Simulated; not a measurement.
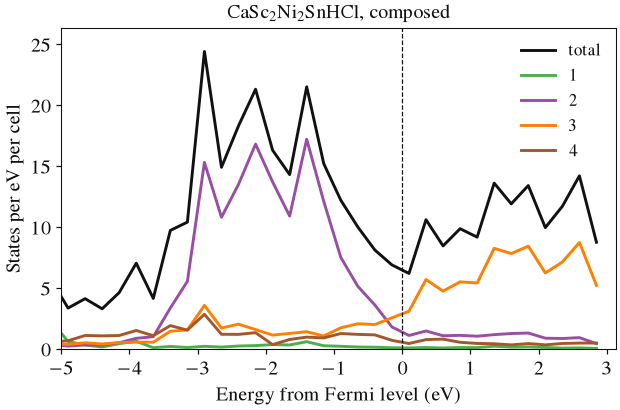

Density of states. Energies are counted from the Fermi level. The partial curves are projected on Löwdin-orthogonalised atomic shells.

The material is CaSc₂Ni₂SnHCl (interface cell), 16 atoms in the cell.

Method: DFT with a composed functional (r2SCAN exchange, PBE correlation), PAW plane waves, no spin polarisation, 5×3×2 k mesh, Fermi-Dirac smearing of 0.031 eV.

> Assign each number in the legend. The candidates: Cl 3p, Ni 3d, Sc 3d, Sn 5p.

1 is Cl 3p; 2 is Ni 3d; 3 is Sc 3d; 4 is Sn 5p.

> Metal or insulator, and how many states lie at the Fermi level?

It is a metal. The density of states at the Fermi level is about 6.5 per eV and cell (mean within 0.25 eV), or 0.41 per atom.

The run has no spin polarisation, so a magnetic state may lie lower. The atoms aren't at rest in this cell (largest force 6.5 eV/Å), so the relaxed material can differ.

Run time: the run behind this (16 atoms in its input) took 7.1 min (wall time) on one thread (processor not recorded). The program was a development build.
